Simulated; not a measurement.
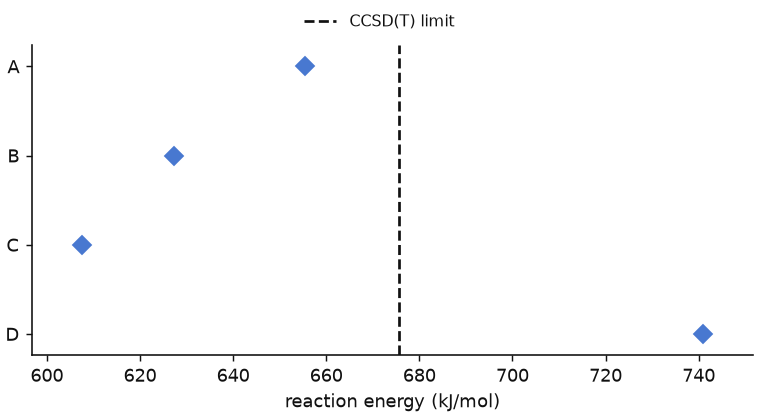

Electronic reaction energy of SiH₂SeF₂ (F[SiH](F)[SeH]) → F ([F]) [doublet] + SiH₂SeF (F[SiH][SeH]) [doublet] (SMILES in brackets) at several levels (functionals in def2-TZVPP unless a basis is named), isolated molecules at PBE0-D4 triple-zeta geometries, minima by their frequencies, no zero-point or thermal terms. The line is frozen-core CCSD(T) at the basis limit (MP2 extrapolated from triple and quadruple zeta, plus CCSD(T) less MP2 in a smaller set). RPA holds a correlation term that converges slowly with the basis, so part of the distance to the limit is basis error. The limit lies 20.1 kJ/mol from CCSD(T)/def2-TZVPP, so the line itself is uncertain by a part of that.

### The letters stand for B97M-V, BHLYP-D4, LDA (SPW92) and RPA. Which is which?

A: B97M-V (655.4 kJ/mol); B: BHLYP-D4 (627.4 kJ/mol); C: RPA (607.5 kJ/mol); D: LDA (SPW92) (741.0 kJ/mol).

Caveats: no scalar relativity up to krypton; outer-core shells are correlated without core-valence functions, which makes the correlated values less sure.
